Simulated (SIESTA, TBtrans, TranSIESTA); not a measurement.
# Nb chain with two Al atoms in line (relaxed at zero bias, lead layers held): electron transport, part 3 of 4

Aim: how much does the transmission of Nb chain with two Al atoms in line (relaxed at zero bias, lead layers held) hang on the level of theory, and what does each level cost? The current runs along the third cell vector; the first and last atoms are layers of the leads.

SIESTA 5.4.2, TranSIESTA 5.4.2 and TBtrans 5.4.2; PBE, numerical atomic orbitals (DZP), PseudoDojo norm-conserving files converted to PSML; other levels are named step by step (the session's first sound run).

So far, transmission at the Fermi level: step 5 (transmission at zero bias, case PBE, DZP) 1.82. Also open channels of the lead: step 5 6.00.

### 7. T(E) at 0 V, case periodic cell

This step: PBE, numerical atomic orbitals (DZP), PseudoDojo norm-conserving files converted to PSML; Hamiltonian of the periodic cell between leads' self-energies (TBtrans 5.4.2).

File TBT.fdf:

```
TS.Voltage 0 eV
TBT.HS DEV.TSHS
%block TBT.k
  1 0 0 0.0
  0 1 0 0.0
  0 0 1 0.0
%endblock TBT.k
%block TBT.Contour.line
  from -2.0125 eV to 2.0125 eV
  delta 0.025 eV
  method mid-rule
%endblock TBT.Contour.line
TBT.T.Bulk true
TBT.DOS.Gf true
TBT.T.Eig 3
TBT.Elecs.Eta 0.0001 eV
TBT.DOS.A true
TBT.Current.Orb true
%include DEV.fdf
```

Command:

```sh
> OMP_NUM_THREADS=1 mpirun -n 4 tbtrans TBT.fdf > periodic.tbt0.out
```

Log:

```text
[set-up: chosen lines alone; mixer, timer, moment and ruler lines and repeats of a warning are left out throughout]
                           *  WELCOME TO TBtrans  *
reinit: Reading from file TBT.fdf
reinit: System Label: DEV
tbt: Number of transport k-points = 1
tbt: Electronic temperature (reference)             =  300.0000 K
tbt: No applied bias
tbt:           >> Electrodes <<
tbt: >> Left
tbt:   Chemical shift                               =    0.000000 eV
tbt:   Electronic temperature                       =  300.000000 K
[...]
tbt:   Chemical shift                               =    0.000000 eV
tbt:   Electronic temperature                       =  300.000000 K
tbt:   Electrode self-energy imaginary Eta          =  0.1000E-03 eV
ts:              >> TBtrans contour <<
 Left principal cell is perfect!
 Right principal cell is perfect!
Region (6): [A]-device
  [ 5 -- 10 ]
  [ 1 -- 4 ]
  [ 5 -- 8 ]
  [ 11 -- 14 ]
  [ 7 -- 10 ]
Region (3): [TRI] device region
tbt: [memory] sum of electrode and sparse: 1.264 MB
tbt: Estimated file size of DEV.TBT.nc: 4.894 MB
[...]
Currents (ensure entire Fermi function window):
Left -> Right, V [V] / I [A]:  0.00000     V /  0.00000     A
Left -> Right, V [V] / P [W]:  0.00000     V /  0.00000     W
```

Elapsed: 2.5 s, on 4 MPI ranks of Arm Neoverse V2, shared host; peak memory 0.19 GiB.

One spin. Table of transmission by energy, zero at the Fermi level:

```csv
energy (eV),transmission
-2.000,0.990
-1.800,0.955
-1.600,0.937
-1.400,0.906
-1.350,1.00
-1.200,0.792
-1.000,0.824
-0.800,0.924
-0.600,0.993
-0.400,1.05
-0.200,1.23
0.000,2.21
0.100,2.87
0.200,2.39
0.400,1.44
0.600,1.11
0.800,1.02
1.000,1.15
1.200,1.61
1.400,2.24
1.425,2.26
1.600,1.77
1.800,0.749
2.000,0.240
```

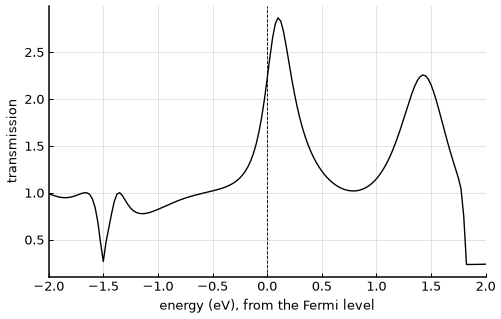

Transmission, plotted against energy.

The conductance is 2.21 G0, 24 % over that of the case PBE, DZP. The largest eigenchannels at the Fermi level pass 0.91, 0.65 and 0.65.

### 8. Self-consistent junction, 0 V, case basis SZ

This step: PBE, numerical atomic orbitals (SZ), PseudoDojo norm-conserving files converted to PSML; open system by non-equilibrium Green functions (TranSIESTA 5.4.2).

Changed here: basis SZ. A smaller basis is cheaper as a rule and a larger one more complete; the conductance shows what that is worth. The electrode was run again at this level first.

File DEV.fdf:

```
SystemLabel DEV
NumberOfAtoms 14
NumberOfSpecies 2
%block ChemicalSpeciesLabel
  1 41 Nb
  2 13 Al
%endblock ChemicalSpeciesLabel
LatticeConstant 1.0 Ang
%block LatticeVectors
  9.000000 0.000000 0.000000
  0.000000 9.000000 0.000000
  0.000000 0.000000 32.998200
%endblock LatticeVectors
AtomicCoordinatesFormat Ang
%block AtomicCoordinatesAndAtomicSpecies
  4.500000 4.500000 1.175000 1
  4.500000 4.500000 3.525000 1
  4.500000 4.500000 5.875000 1
  4.500000 4.500000 8.225000 1
  4.500000 4.500000 10.637653 1
  4.500000 4.500000 12.751543 1
  4.500000 4.500000 15.274944 2
  4.500000 4.500000 17.723259 2
  4.500000 4.500000 20.246667 1
  4.500000 4.500000 22.360551 1
  4.500000 4.500000 24.773200 1
  4.500000 4.500000 27.123200 1
  4.500000 4.500000 29.473200 1
  4.500000 4.500000 31.823200 1
%endblock AtomicCoordinatesAndAtomicSpecies
XC.Functional GGA
XC.Authors PBE
PAO.BasisSize SZ
PAO.EnergyShift 0.01 Ry
PAO.SplitNorm 0.15
Mesh.Cutoff 300 Ry
ElectronicTemperature 300 K
Spin non-polarized
MaxSCFIterations 200
SCF.MustConverge true
SCF.DM.Tolerance 0.002
SCF.H.Tolerance 0.03 eV
TS.SCF.DM.Tolerance 0.0001
TS.SCF.H.Tolerance 2.205e-04 Ry
SCF.Mixer.Method Pulay
SCF.Mixer.Weight 0.1
SCF.Mixer.History 10
WriteMullikenPop 1
%block kgrid.MonkhorstPack
  1 0 0 0.0
  0 1 0 0.0
  0 0 5 0.0
%endblock kgrid.MonkhorstPack
%block TS.Elecs
  Left
  Right
%endblock TS.Elecs
%block TS.Elec.Left
  HS ELEC.TSHS
  DM-init bulk
  chemical-potential Left
  semi-inf-direction -A3
  electrode-position 1
  bulk true
  Eta 0.0001 eV
  Out-of-core true
  tbt.Out-of-core false
%endblock TS.Elec.Left
%block TS.Elec.Right
  HS ELEC.TSHS
  DM-init bulk
  chemical-potential Right
  semi-inf-direction +A3
  electrode-position end -1
  bulk true
  Eta 0.0001 eV
  Out-of-core true
  tbt.Out-of-core false
%endblock TS.Elec.Right
%block TS.ChemPots
  Left
  Right
%endblock TS.ChemPots
%block TS.ChemPot.Left
  mu V/2
  contour.eq
    begin
      C-Left
      T-Left
    end
%endblock TS.ChemPot.Left
%block TS.Contour.C-Left
  part circle
  from -80.0 eV + V/2 to -10 kT + V/2
  points 40
  method g-legendre
%endblock TS.Contour.C-Left
%block TS.Contour.T-Left
  part tail
  from prev to inf
  points 10
  method g-fermi
%endblock TS.Contour.T-Left
%block TS.ChemPot.Right
  mu -V/2
  contour.eq
    begin
      C-Right
      T-Right
    end
%endblock TS.ChemPot.Right
%block TS.Contour.C-Right
  part circle
  from -80.0 eV - V/2 to -10 kT - V/2
  points 40
  method g-legendre
%endblock TS.Contour.C-Right
%block TS.Contour.T-Right
  part tail
  from prev to inf
  points 10
  method g-fermi
%endblock TS.Contour.T-Right
TS.Elecs.Neglect.Principal true
TS.Contours.Eq.Pole 2.5 eV
%block TS.Contours.nEq
  neq
%endblock TS.Contours.nEq
%block TS.Contour.nEq.neq
  part line
  from -|V|/2 - 5 kT to |V|/2 + 5 kT
  delta 0.02 eV
  method mid-rule
%endblock TS.Contour.nEq.neq
SaveElectrostaticPotential true
DM.UseSaveDM true
SolutionMethod transiesta
TS.Voltage 0 eV
TS.SCF.dQ.Converge false
TS.Contours.nEq.Eta 0.005 eV
```

Command:

```sh
> OMP_NUM_THREADS=1 mpirun -n 4 siesta DEV.fdf > sz.scf0.out
```

Log:

```text
[...]
initatomlists: Number of atoms, orbitals, and projectors:     14   128   252
siesta: k-grid: Number of k-points = 3
ts: Voltage                                         =    0.0000 Volts
Attempting to read DM, EDM from TSDE file... Failed...
Attempting to read DM from file... Failed...
InitMesh: MESH = 96 x 96 x 360 = 3317760
[...]
iscf     Eharris(eV)        E_KS(eV)     FreeEng(eV)     dDmax    Ef(eV) dHmax(eV)
[...]
ts-scf:   13   -26107.725992   -26107.722928   -26107.722928  0.000392 -3.047676  0.023762
[...]
ts-q:    57.456    51.193     0.673    51.193     0.673 -0.344E-02
ts-scf:   16   -26107.733497   -26107.733711   -26107.733711  0.000013 -3.047676  0.001900
[...]
SCF Convergence by DM+H criterion
max |DM_out - DM_in|         :     0.0000133166
max |H_out - H_in|      (eV) :     0.0018998769
     Q(TS) - Q(dev)          :    -0.0034400355
SCF cycle converged after 16 iterations
Total charge                  [Q]  :    161.99656
Excess charge                [dQ]  : -3.44004E-03
siesta:         Total =  -20382.747373
siesta:         Fermi =      -3.047676
dhscf: Vacuum level (max, mean) =    0.559675    0.096752 eV
Job completed
```

Wall time 31 s (4 MPI ranks); peak memory 1.1 GiB.

The open region is not held to a fixed charge; it ends 0.0034 electron under neutrality, which is small.

### 9. T(E) at 0 V, case basis SZ

This step: PBE, numerical atomic orbitals (SZ), PseudoDojo norm-conserving files converted to PSML; open system by non-equilibrium Green functions (TBtrans 5.4.2).

Edit TBT.fdf of step 7 so:

```diff
@@ -1,3 +1,2 @@
 TS.Voltage 0 eV
-TBT.HS DEV.TSHS
 %block TBT.k
```

Command:

```sh
> OMP_NUM_THREADS=1 mpirun -n 4 tbtrans TBT.fdf > sz.tbt0.out
```

Log:

```text
[set-up: chosen lines alone; mixer, timer, moment and ruler lines and repeats of a warning are left out throughout]
                           *  WELCOME TO TBtrans  *
reinit: Reading from file TBT.fdf
reinit: System Label: DEV
tbt: Number of transport k-points = 1
tbt: Electronic temperature (reference)             =  300.0000 K
tbt: No applied bias
tbt:           >> Electrodes <<
tbt: >> Left
tbt:   Chemical shift                               =    0.000000 eV
tbt:   Electronic temperature                       =  300.000000 K
[...]
tbt:   Electronic temperature                       =  300.000000 K
tbt:   Electrode self-energy imaginary Eta          =  0.1000E-03 eV
ts:              >> TBtrans contour <<
 Left principal cell is perfect!
 Right principal cell is perfect!
Region (6): [A]-device
  [ 5 -- 10 ]
  [ 1 -- 4 ]
  [ 5 -- 8 ]
  [ 11 -- 14 ]
  [ 7 -- 10 ]
Region (3): [TRI] device region
tbt: [memory] sum of electrode and sparse: 312.031 kB
tbt: Estimated file size of DEV.TBT.nc: 1.049 MB
[...]
Currents (ensure entire Fermi function window):
Left -> Right, V [V] / I [A]:  0.00000     V /  0.00000     A
Left -> Right, V [V] / P [W]:  0.00000     V /  0.00000     W
```

It took 0.93 s on 4 MPI ranks; peak memory 0.2 GiB.

One spin. The transmission by energy, zero at the Fermi level:

```csv
energy (eV),transmission
-2.0000,0.516
-1.7500,0.631
-1.5000,0.685
-1.2500,0.989
-1.2000,1.01
-1.0000,0.846
-0.7500,0.550
-0.5000,0.448
-0.2500,0.651
0.0000,1.89
0.1000,2.23
0.2500,1.72
0.5000,1.08
0.7500,0.926
1.0000,0.974
1.2500,1.17
1.5000,1.52
1.7500,2.05
2.0000,2.46
```

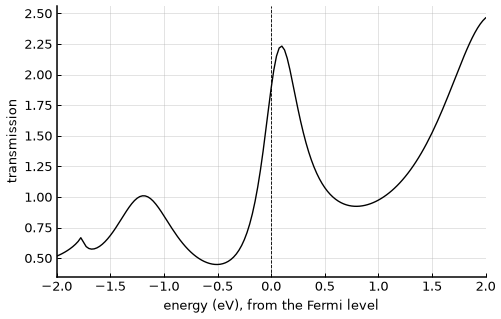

Transmission against energy.

The conductance is 1.85 G0, 3.9 % over that of the case PBE, DZP. The largest eigenchannels at the Fermi level pass 0.82, 0.82 and 0.24.

### 10. The junction at zero bias

This step: PBE, numerical atomic orbitals (TZP), PseudoDojo norm-conserving files converted to PSML; open system by non-equilibrium Green functions (TranSIESTA 5.4.2).

Changed here: basis TZP. A smaller basis is cheaper as a rule and a larger one more complete; the conductance shows what that is worth. The electrode was run again at this level first.

Edit DEV.fdf of step 8 so:

```diff
@@ -32,3 +32,3 @@
 XC.Authors PBE
-PAO.BasisSize SZ
+PAO.BasisSize TZP
 PAO.EnergyShift 0.01 Ry
```

Command:

```sh
> OMP_NUM_THREADS=1 mpirun -n 4 siesta DEV.fdf > tzp.scf0.out
```

Log:

```text
[set-up: chosen lines alone; mixer, timer, moment and ruler lines and repeats of a warning are left out throughout]
                           *  WELCOME TO SIESTA  *
reinit: Reading from file DEV.fdf
reinit: System Label: DEV
Semicore shell(s) with  8 electrons included in the valence for Nb
# WARNING: This information might be incomplete!
siesta: System type = chain
initatomlists: Number of atoms, orbitals, and projectors:     14   334   252
redata: Spin configuration                          = none
redata: Mesh Cutoff                                 =   300.0000 Ry
redata: Max. number of SCF Iter                     =      200
Total number of electrons:   162.000000
siesta: k-grid: Number of k-points = 3
ts: Voltage                                         =    0.0000 Volts
ts: Electronic temperature                          =  300.000000 K
ts: Solution method                                 =    BTD
ts:           >> Electrodes <<
ts: >> Left
ts:   Semi-infinite direction for electrode         = negative wrt. E3
ts:   Chemical shift                                =    0.000000 eV
ts:   Electronic temperature                        =  300.000000 K
ts:   Bulk H, S in electrode region                 =    T
ts: >> Right
ts:   Semi-infinite direction for electrode         = positive wrt. E3
ts:   Chemical shift                                =    0.000000 eV
ts:   Electronic temperature                        =  300.000000 K
ts:   Bulk H, S in electrode region                 =    T
ts:            >> Residual contour <<
ts:    Number of poles                              =   16
ts:          >> Equilibrium contour <<
 Left principal cell is perfect!
 Right principal cell is perfect!
Attempting to read DM, EDM from TSDE file... Failed...
Attempting to read DM from file... Failed...
transiesta: Initialization run using siesta
InitMesh: MESH = 96 x 96 x 360 = 3317760
InitMesh: Mesh cutoff (required, used) =   300.000   314.456 Ry
[...]
iscf     Eharris(eV)        E_KS(eV)     FreeEng(eV)     dDmax    Ef(eV) dHmax(eV)
   scf:    1   -19937.047880   -20248.916706   -20249.025849  1.393205 -2.215078 63.026503
   scf:    2   -12049.901064   -17921.477653   -17921.499351  2.229670 -1.059593266.000289
   scf:    3   -21068.294373   -20212.638397   -20212.714624  1.549465 -2.334618 71.673009
   scf:    4   -20374.382834   -20365.396945   -20365.525897  0.906788 -2.422109 23.026972
   scf:    5   -20387.086751   -20380.474348   -20380.613588  0.229856 -2.692512 17.589725
[... further lines left out ...]
ts-scf:  198   -26043.145421   -26047.066149   -26047.066149  0.094069 -3.560125 14.900087
ts-q:    58.530    50.890     0.433    50.890     1.387  0.124E+01
ts-scf:  199   -26046.106198   -26046.567621   -26046.567621  0.011897 -3.560125 14.944318
ts-q:   280.424    50.890  -444.820    50.890     1.095 -0.222E+03
ts-scf:  200   737517.037466   207185.928891   207185.928891198.840062 -3.560125**********
SCF_NOT_CONV: SCF did not converge in maximum number of steps (required).
[...]
Stopping Program from Node:    0
```

Run time: 3.9 min. Hardware: 4 MPI ranks; peak memory 1.4 GiB.

The run stopped without converging, so none of its numbers is a property of the system.

The cycle did not settle within its cap; gentler mixing or a higher electronic temperature are the usual first tries.

### 11. Self-consistent junction, 0 V

This step: PBE, numerical atomic orbitals (DZP), PseudoDojo norm-conserving files converted to PSML; open system by non-equilibrium Green functions (TranSIESTA 5.4.2).

Changed here: two zetas on s and p semicore shells. A second zeta on the semicore shells lowers the energy and can shift d bands. The electrode was run again at this level first.

Edit DEV.fdf of step 10 so:

```diff
@@ -32,3 +32,3 @@
 XC.Authors PBE
-PAO.BasisSize TZP
+PAO.BasisSize DZP
 PAO.EnergyShift 0.01 Ry
@@ -48,2 +48,13 @@
 WriteMullikenPop 1
+%block PAO.Basis
+Nb 4
+  n=4 0 2
+    0.0 0.0
+  n=5 0 2 P 1
+    0.0 0.0
+  n=4 1 2
+    0.0 0.0
+  n=4 2 2
+    0.0 0.0
+%endblock PAO.Basis
 %block kgrid.MonkhorstPack
```

Command:

```sh
> OMP_NUM_THREADS=1 mpirun -n 4 siesta DEV.fdf > semicore.scf0.out
```

Log:

```text
[set-up: chosen lines alone; mixer, timer, moment and ruler lines and repeats of a warning are left out throughout]
                           *  WELCOME TO SIESTA  *
reinit: Reading from file DEV.fdf
reinit: System Label: DEV
Semicore shell(s) with  8 electrons included in the valence for Nb
# WARNING: This information might be incomplete!
siesta: System type = chain
initatomlists: Number of atoms, orbitals, and projectors:     14   302   252
redata: Spin configuration                          = none
redata: Mesh Cutoff                                 =   300.0000 Ry
redata: Max. number of SCF Iter                     =      200
Total number of electrons:   162.000000
siesta: k-grid: Number of k-points = 3
ts: Voltage                                         =    0.0000 Volts
ts: Electronic temperature                          =  300.000000 K
ts: Solution method                                 =    BTD
ts:           >> Electrodes <<
ts: >> Left
ts:   Semi-infinite direction for electrode         = negative wrt. E3
ts:   Chemical shift                                =    0.000000 eV
ts:   Electronic temperature                        =  300.000000 K
ts:   Bulk H, S in electrode region                 =    T
ts: >> Right
ts:   Semi-infinite direction for electrode         = positive wrt. E3
ts:   Chemical shift                                =    0.000000 eV
ts:   Electronic temperature                        =  300.000000 K
ts:   Bulk H, S in electrode region                 =    T
ts:            >> Residual contour <<
ts:    Number of poles                              =   16
ts:          >> Equilibrium contour <<
 Left principal cell is perfect!
 Right principal cell is perfect!
Attempting to read DM, EDM from TSDE file... Failed...
Attempting to read DM from file... Failed...
transiesta: Initialization run using siesta
InitMesh: MESH = 96 x 96 x 360 = 3317760
InitMesh: Mesh cutoff (required, used) =   300.000   314.456 Ry
[...]
iscf     Eharris(eV)        E_KS(eV)     FreeEng(eV)     dDmax    Ef(eV) dHmax(eV)
   scf:    1   -19923.851560   -20244.503411   -20244.607911  1.371554 -2.206798 63.927485
   scf:    2   -11792.220557   -17847.600854   -17847.624014  2.267491 -1.024626271.866232
   scf:    3   -21137.284696   -20169.896575   -20169.970276  1.536025 -2.288526 81.622439
   scf:    4   -20402.060765   -20348.135120   -20348.254890  0.825423 -2.358864 35.263101
   scf:    5   -20325.533861   -20371.404437   -20371.544534  0.359492 -2.788972 13.820881
[... further lines left out ...]
ts-scf:  198   -19606.500397   -20176.176220   -20176.176220 54.877062 -3.540860 21.082448
ts-q:    60.967    50.824    -1.537    50.824    -2.213 -0.196E+01
ts-scf:  199   -20888.792987   -20548.021856   -20548.021856121.354769 -3.540860 81.458990
ts-q:    57.249    50.824    -1.539    50.824    -2.411 -0.588E+01
ts-scf:  200   -20214.202137   -20454.885396   -20454.885396 20.823217 -3.540860 62.593232
SCF_NOT_CONV: SCF did not converge in maximum number of steps (required).
[...]
Stopping Program from Node:    0
```

Elapsed: 3.5 min, on 4 MPI ranks; peak memory 1.3 GiB.

No converged result was reached; the numbers in the log don't describe the system.

The cycle did not settle within its cap; gentler mixing or a higher electronic temperature are the usual first tries.

### 12. The ladder of levels

This step: transmission of one junction over levels of basis, functional and code, with cost (SIESTA post-processed).

The levels are set side by side. They share one geometry, unless a row names other leads, so they differ by the settings that each row names.

Times from shared hosts. Ladder, by row:

```csv
level,program,"T at E_F, sum over listed spins",conductance (G0),r.m.s. of T(E) from the first row,"core-minutes, all zero-bias steps"
"PBE, DZP",TBtrans,1.822,1.78,0,9.09
periodic cell,TBtrans,2.214,2.215,0.3456,2.77
basis SZ,TBtrans,1.889,1.85,0.5446,2.37
```

1e-10 stands for smaller values and for energies where a level's lead has no channel. The transmission by energy, zero at the Fermi level:

```csv
energy (eV),"PBE, DZP",periodic cell,basis SZ
-2.000,0.537,0.990,0.516
-1.800,0.541,0.955,0.636
-1.600,0.481,0.937,0.596
-1.400,0.611,0.906,0.815
-1.200,0.854,0.792,1.01
-1.000,1.01,0.824,0.846
-0.800,0.840,0.924,0.596
-0.600,0.588,0.993,0.464
-0.400,0.482,1.05,0.474
-0.200,0.682,1.23,0.779
0.000,1.82,2.21,1.89
0.100,2.20,2.87,2.23
0.200,1.83,2.39,1.93
0.400,1.15,1.44,1.24
0.600,0.949,1.11,0.982
0.800,0.959,1.02,0.923
1.000,1.12,1.15,0.974
1.200,1.47,1.61,1.12
1.400,2.05,2.24,1.36
1.425,2.13,2.26,1.40
1.525,2.32,2.07,1.57
1.600,1.95,1.77,1.72
1.800,0.453,0.749,2.15
2.000,0.568,0.240,2.46
```

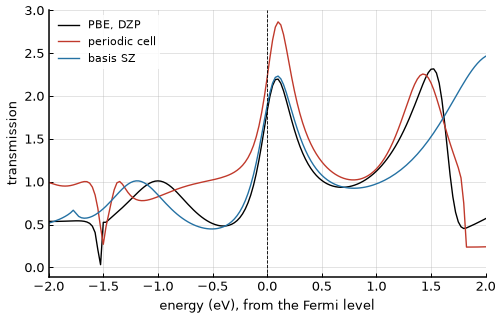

Transmission, plotted against energy.

[end of part 3 of 4]

[Logs are printed without paths, hosts, clocks, repeated set-up lines and the standing remarks that a program may print on its own settings, such as how far it seeks lower states.]

[Hosts, paths, dates, database ids (printed as entryN), source tags and the programs' standing remarks are cut or masked in the printed files.]

[The hand estimate by Mott's formula is printed only where it lies within 25 % of the full integral.]
